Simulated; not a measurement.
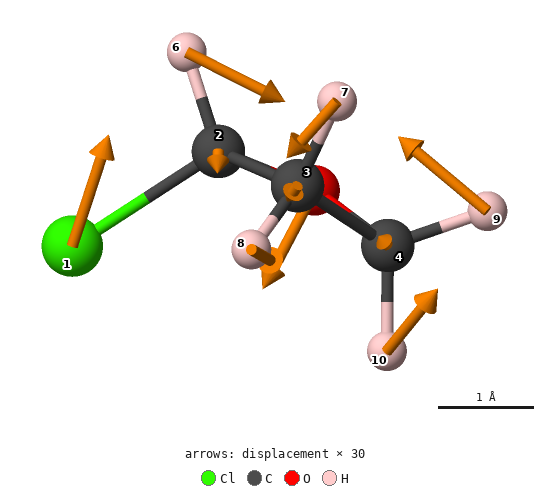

A relaxation of C$_{3}$H$_{5}$ClO. The starting structure is drawn; orange arrows show the displacements, 30 times their true length. The two geometries are superimposed by the best rigid fit.

Style: ball-and-stick. Shown from a free direction.

The start comes from PBE-D4/def2-SVP.

Method: RKS PBE0-D4/def2-TZVP.

Input file:
```yaml
crystal:
  periodic: [false, false, false]
  atoms:
    - {symbol: Cl, position_ang: [-1.263070, -0.466738, -2.051213]}
    - {symbol: C, position_ang: [-0.977392, 0.029708, -0.304116]}
    - {symbol: C, position_ang: [0.190114, -0.721522, 0.353092]}
    - {symbol: C, position_ang: [0.903938, 0.638603, 0.237339]}
    - {symbol: O, position_ang: [-0.334821, 1.273739, -0.181535]}
    - {symbol: H, position_ang: [-1.986650, 0.011212, 0.153277]}
    - {symbol: H, position_ang: [-0.026133, -1.032607, 1.393301]}
    - {symbol: H, position_ang: [0.601902, -1.571343, -0.220230]}
    - {symbol: H, position_ang: [1.290745, 1.088476, 1.175218]}
    - {symbol: H, position_ang: [1.684366, 0.699272, -0.552232]}
basis:
  gaussian: {orbitals: def2-TZVP}
hamiltonian: {xc: pbe0, dispersion: d4}
relax: {f_tol: 0.005, max_steps: 150}
```

What did the optimiser do to the structure, and how much energy did it gain?

Answer. The largest moves after the best rigid fit, 0.042 Å, are those of Cl1 and H9. Largest moves by element: Cl 0.042 Å, H 0.042 Å, O 0.040 Å, C 0.009 Å. Some distances before and after: Cl1–C2 1.839 → 1.802 Å, C2–H6 1.108 → 1.089 Å, C3–H8 1.105 → 1.087 Å, C2–C3 1.536 → 1.525 Å. The energy falls by 1.12 kcal/mol in 7 accepted moves (8 points after the start). The largest force component goes from 0.61 to 0.00081 eV/Å. The line search rejected the trial step at point 7 of the run, counted from 0.

Run time: a run of the PBE0-D4/def2-TZVP relaxation behind this (10 atoms in its input) took 18 s on 4 threads of Intel Xeon 6975P-C. The command was `dft run in.yaml --threads 4 --pin off --events-out ev --progress --plain --max-ram 10444MiB`. The host was shared, so the time is rough. The program was a development build.
